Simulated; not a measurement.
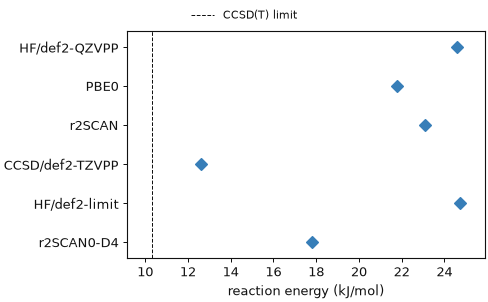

Electronic reaction energy of GeH₃F ([F][GeH3]) + CH₆OSi (C[SiH2]O) → CH₈GeOSi (C[SiH2][O][GeH3]) + HF (F) (SMILES in brackets) at several levels (functionals in def2-TZVPP unless a basis is named), isolated molecules at PBE0-D4 triple-zeta geometries, minima by their frequencies, no zero-point or thermal terms. The line is frozen-core CCSD(T) at the basis limit (MP2 extrapolated from triple and quadruple zeta, plus CCSD(T) less MP2 in a smaller set). No dispersion term is added to PBE0 and r2SCAN. The distance of CCSD/def2-TZVPP to the limit includes basis error.

### Which level comes closest to the line (CCSD(T) limit), and which misses most?

Closest CCSD/def2-TZVPP (12.6 kJ/mol), against 10.3 kJ/mol; farthest HF/def2-limit (24.7 kJ/mol).

### Give the values.

| level | kJ/mol | less CCSD(T) limit |
| --- | --- | --- |
| HF/def2-QZVPP | 24.6 | 14.3 |
| PBE0 | 21.8 | 11.5 |
| r2SCAN | 23.1 | 12.8 |
| CCSD/def2-TZVPP | 12.6 | 2.3 |
| HF/def2-limit | 24.7 | 14.4 |
| r2SCAN0-D4 | 17.8 | 7.5 |
| CCSD(T) limit | 10.3 | 0.0 |

Caveats: no scalar relativity up to krypton; outer-core shells are correlated without core-valence functions, which makes the correlated values less sure; one conformer of each flexible molecule.
